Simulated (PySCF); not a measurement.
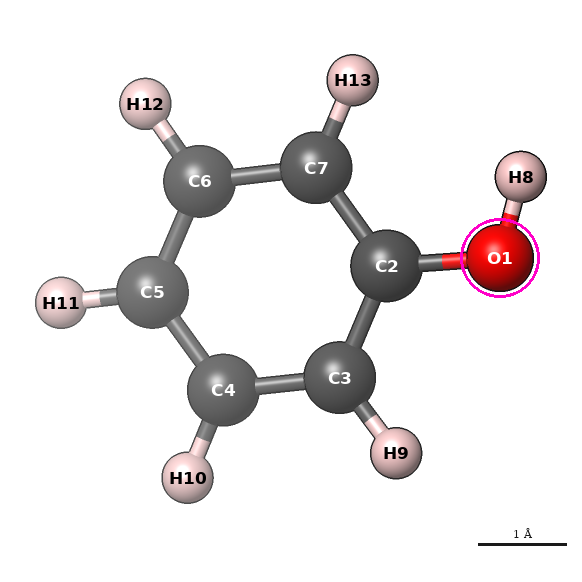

Orthographic view. Distant atoms are faded towards the background colour. The geometry was computed by an optimisation with PBE0-D3(BJ)/def2-SVP. No frequency run is at hand to confirm it as a minimum.

**Name the neighbours of the circled atom.**

The circled atom is O1; it is bonded to C2, H8.

**What is the shortest path along bonds from the circled atom to H13?**

O1–C2–C7–H13, 3 bonds; through space the two are 2.67 Å apart.

**Which two atoms are farthest apart in space?**

H8 and H11, 5.66 Å.

Time and hardware: the PBE0-D3(BJ)/def2-SVP geometry optimisation behind this (13 atoms in its input) took 43 s of wall time on one thread (processor not recorded).
